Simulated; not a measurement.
Single-point calculation of InNH3

The run: single-point calculation of InNH3, multiplicity 2. Method and program: B3LYP/def2-TZVP, UKS, core potentials def2-TZVP.

The geometry was optimised with B3LYP/def2-SVP.

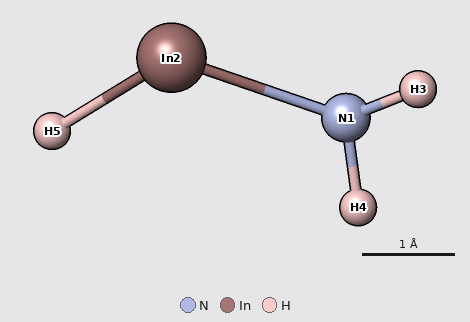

*The input geometry (ball-and-stick view, seen at a tilt; atoms are numbered from 1 in the order of the input). Sticks mark near contacts.*

### Input file
```yaml
crystal:
  periodic: [false, false, false]
  atoms:
    - {symbol: N, position_ang: [-0.959335, 0.863601, -1.124052]}
    - {symbol: In, position_ang: [0.208154, 0.453311, 0.542529]}
    - {symbol: H, position_ang: [-1.451497, 0.104941, -1.593485]}
    - {symbol: H, position_ang: [-1.564919, 1.685329, -1.105554]}
    - {symbol: H, position_ang: [0.824596, 1.900818, 1.398163]}
basis:
  gaussian:
    orbitals: def2-TZVP
magnetization:
  spin_polarized: true
  initial_magnetization: 1
hamiltonian:
  xc: {name: B3LYP}
```

Machine: 1 thread of Arm Neoverse V2, 24 GiB of memory available, shared host.

Launched with:
```bash
dft run in.yaml --threads 1 --pin off --max-ram 3480MiB --events-out events.jsonl --progress --plain --runs-dir runs
```

### What the program printed
```
Functional definition: B3LYP
  name "B3LYP"
  parameter a0 = 0.2
  parameter ax = 0.72
  parameter ac = 0.81
  exchange = (1 - a0 - ax)*slater_x + ax*b88_x + a0*exact_x
  correlation = (1 - ac)*vwn_rpa_c + ac*lyp_c
752 factors; their error is unknown
mean field evaluation 1: about -6704.0668 eV, gradient 5.1e1 eV
mean field evaluation 2: about -6640.5244 eV, gradient 1.0e2 eV
mean field evaluation 4: about -6714.2364 eV, gradient 6.6e0 eV
mean field evaluation 8: about -6714.4211 eV, gradient 1.6e-1 eV
mean field evaluation 16: about -6714.4587 eV, gradient 6.6e-4 eV
mean field -6714.45866378 eV, -246.7518046703 hartree, gradient 5.0e-5 eV, S^2 0.754611; 0 other end points of the search recorded, 0 dependent functions left out
reference -6714.45890342 eV, -246.7518134771 hartree; 16, 15 occupied and 83, 84 virtual orbitals, 752 factors
Total energy: -6714.45890342 eV, -246.7518134771 hartree
```

### Summary

| quantity | value |
| --- | --- |
| outcome | converged |
| total energy | −246.751813 hartree |
| basis functions | 99 |
| ⟨S²⟩ | 0.755 |
| SCF solution under orbital rotations | stable |
| wall time | 2.8 s |
| peak memory | 0.18 GiB |
